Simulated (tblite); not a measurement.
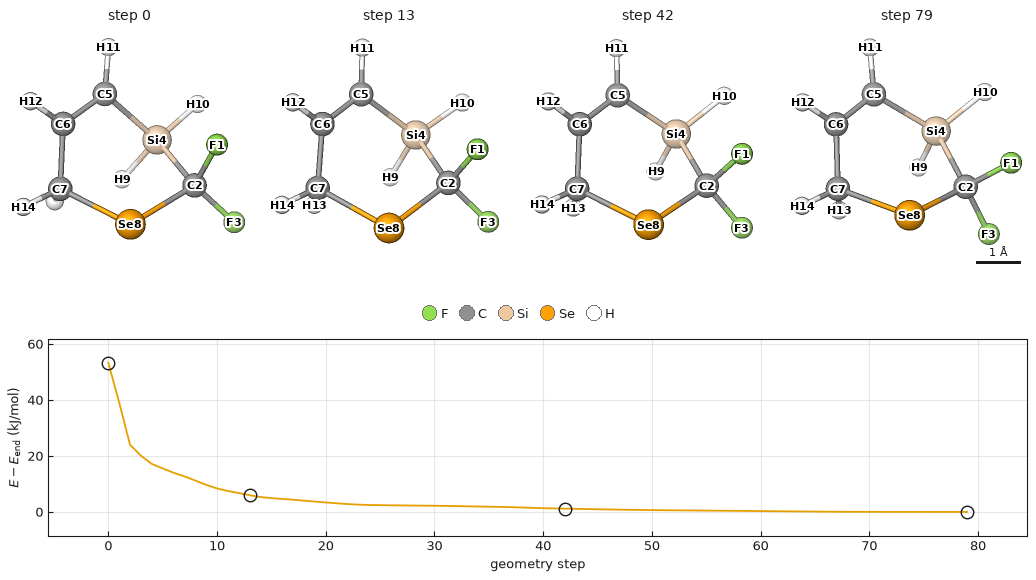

Frames of a relaxation of C4H6F2SeSi, marked on the history of the run. Style: ball-and-stick. Shown at a tilt.

Method: GFN2-xTB geometry optimisation, gas phase in tblite. 

Question: Describe the path.

Answer: After 79 geometry steps the energy has fallen by 53.3 kJ/mol. H9 moves most after the best rigid fit: 0.64 Å. By element the largest moves are H 0.64 Å, F 0.63 Å, Se 0.43 Å, C 0.25 Å, Si 0.21 Å. Some distances before and after: Si4–Se8 3.034 → 3.364 Å, C2–Si4 1.876 → 1.962 Å, C7–Se8 1.954 → 2.000 Å, F1–C2 1.407 → 1.361 Å. Bond angles that change, for instance: Si4–C2–Se8 104.2° → 117.0°, F1–C2–F3 114.3° → 104.6°, C2–Se8–C7 104.0° → 96.0°. Among other motions, torsion angles change about C2–Si4 by about 35°, C2–Se8 by about 25°, Si4–C5 by about 20°. From step 0 to 13: H9 moves most (0.31 Å), energy −47.4 kJ/mol. From step 13 to 42: H10 moves most (0.33 Å), energy −4.79 kJ/mol. From step 42 to 79: F atoms move most (0.34 Å), energy −1.18 kJ/mol.

The GFN2-xTB geometry optimisation behind this (14 atoms in its input) needed 0.47 s on one thread of Arm Neoverse V2, with a peak memory of 0.18 GiB. The host was shared with other jobs.
